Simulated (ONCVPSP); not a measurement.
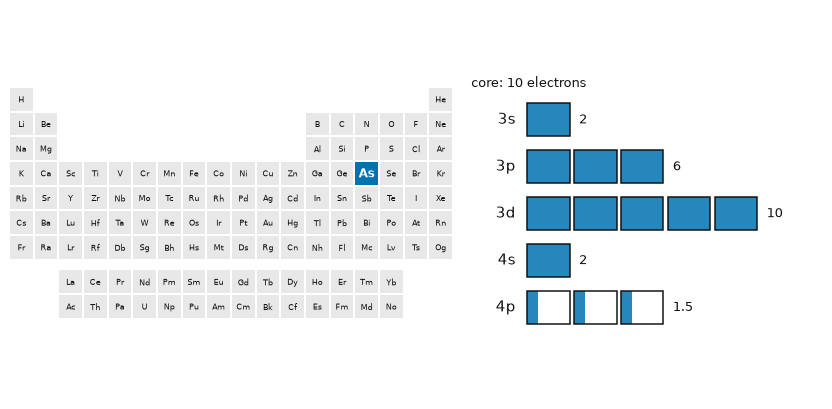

*Left, the place of arsenic in the periodic table; right, the valence shells of the reference configuration: a box for each of the 2l + 1 orbitals, shaded by the share of the shell that is filled, with the electron count at the right. The shells are those of the unaltered input.*

**Pseudopotential generation, with input and output: As**

System: arsenic (As, Z = 33), core [Ne], reference valence 3s2 3p6 3d10 4s2 4p1.5 (an ion of charge +1.5), valence charge 23. (This line and the method describe the unaltered input from which the odd one was made.)
Method: ONCV potential, PBEsol, scalar-relativistic, made with ONCVPSP 4.0.1.

**Input file**
```
# ATOM AND REFERENCE CONFIGURATION
# atsym  z   nc   nv     iexc    psfile
  As 33.00    3    5  -116133      upf
#
#   n    l    f
    1    0    2.00
    2    0    2.00
    2    1    6.00
    3    0    2.00
    3    1    6.00
    3    2   10.00
    4    0    2.00
    4    1    1.50
#
# PSEUDOPOTENTIAL AND OPTIMIZATION
# lmax
    2
#
#   l,   rc,      ep,       ncon, nbas, qcut
    0    1.05    0.00    4    8   10.00
    1    1.10    0.00    4    8   14.60
    2    0.65    0.00    3    8   22.10
#
# LOCAL POTENTIAL
# lloc, lpopt,  rc(5),   dvloc0
    2    5    0.65    0.00
#
# VANDERBILT-KLEINMAN-BYLANDER PROJECTORs
# l, nproj, debl
    0    2    1.50
    1    2    4.00
    2    0    2.90
#
# MODEL CORE CHARGE
# icmod, fcfact, rcfact
    0    0.00    0.00
#
# LOG DERIVATIVE ANALYSIS
# epsh1, epsh2, depsh
   -9.00    5.00    0.04
#
# OUTPUT GRID
# rlmax, drl
    1.00    0.01
#
# TEST CONFIGURATIONS
# ncnf
    4
# nvcnf
#   n    l    f
    5
    3    0    2.00
    3    1    6.00
    3    2   10.00
    4    0    2.00
    4    1    3.00
#
    5
    3    0    2.00
    3    1    6.00
    3    2   10.00
    4    0    2.00
    4    1    2.00
#
    5
    3    0    2.00
    3    1    6.00
    3    2   10.00
    4    0    2.00
    4    1    1.00
#
    5
    3    0    2.00
    3    1    6.00
    3    2   10.00
    4    0    0.00
    4    1    5.00
#
```

Command:
```bash
oncvpsp.x < As.dat > As.out
```

**Log (extracts)**
```
ONCVPSP  (Optimized Norm-Conservinng Vanderbilt PSeudopotential)
scalar-relativistic version 4.0.1

ONCVPSP  (Optimized Norm-Conservinng Vanderbilt PSeudopotential)
scalar-relativistic version 4.0.1 03/01/2019

While it is not required under the terms of the GNU GPL, it is
suggested that you cite D. R. Hamann, Phys. Rev. B 88, 085117 (2013)
in any publication utilizing these pseudopotentials.

test_data: must have rlmax>rcmax
ERROR: test_data found   1 ERROR; stopping
```

**Outcome**

- outcome: refused by the program
- hardware: 1 CPU thread, shared host

**Diagnosis**

One thing in this input was made wrong on purpose: rlmax set to 1 bohr. The generator stopped with the message “test_data: must have rlmax>rcmax”.

The ONCVPSP run behind this lasted 0.01 s of wall time on one thread (processor not recorded).
